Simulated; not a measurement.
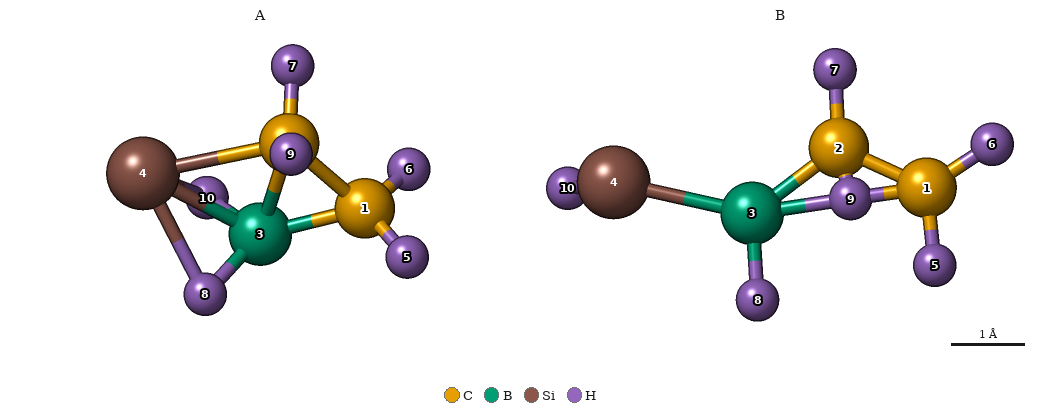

Two geometries of C$_{2}$H$_{6}$BSi (charge +1), drawn at one scale. One is the start of a relaxation, the other its converged end. A ball-and-stick model, seen at a tilt.

These are results of RKS PBE-D4/def2-SVP, not measurements. Set-up: force threshold 0.03 eV/Å; at most 250 steps.

Q: Which geometry has the lower energy?

A: Structure A is the relaxed one. H10 moves most after the best rigid fit: 2.21 Å. By element the largest moves are H 2.21 Å, C 0.86 Å, Si 0.83 Å, B 0.76 Å. Near-neighbour distances that change, for instance: B3–H10 3.063 → 1.283 Å, C1–H9 1.060 → 2.246 Å, B3–H9 1.393 → 2.487 Å, C2–Si4 3.168 → 2.094 Å. New bonds form, among them: C1–B3 (2.45 → 1.52 Å). Bonds break, among them: C1–H9 (1.06 → 2.25 Å). Among the angles between lasting bonds that change: C1–C2–B3 118.3° → 55.0°, C1–C2–H9 51.3° → 112.6°, C2–B3–Si4 130.1° → 69.4°. The energy falls by 11.404 eV in 29 accepted moves (30 points after the start). The largest force component goes from 35 to 0.0098 eV/Å. The line search rejected the trial step at point 26 of the run, counted from 0.

Timing: the run behind this (10 atoms in its input) took 48 s of wall time on 2 threads of Arm Neoverse V1. Launch command: `dft run in.yaml --threads 2 --pin off --events-out ev --progress --plain --max-ram 4352MiB`. The host was shared, so the time is rough. The program was a development build.
